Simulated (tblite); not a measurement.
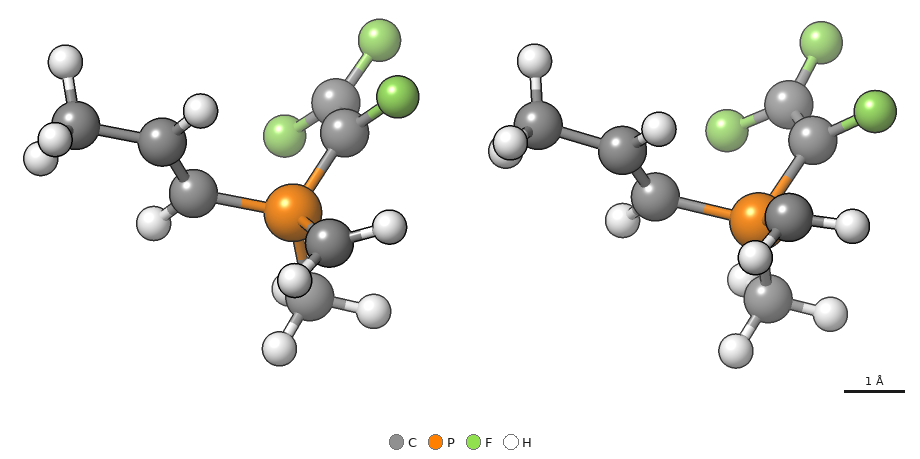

Two geometries of C7H10F3P, drawn at one scale. One is the start of a relaxation, the other its converged end. Style: ball-and-stick. Shown at a tilt.

Level of theory: GFN2-xTB geometry optimisation, gas phase (tblite 0.8.0). 

### Which geometry has the lower energy?

The right one is the relaxed one. The energy falls by 32.7 kcal/mol in 89 geometry steps. The atom that moves furthest after the best rigid fit is a C atom (0.54 Å). Largest moves by element: C 0.54 Å, H 0.47 Å, F 0.44 Å, P 0.29 Å. Near-neighbour distances that change, for instance: C–P 1.748 → 1.878 Å, C–P 1.713 → 1.838 Å, C–P 1.718 → 1.797 Å, C–P 1.731 → 1.697 Å. Bond angles that change, for instance: C–P–C 101.3° → 133.0°, C–P–C 111.4° → 99.3°, P–C–H 121.4° → 111.2°.
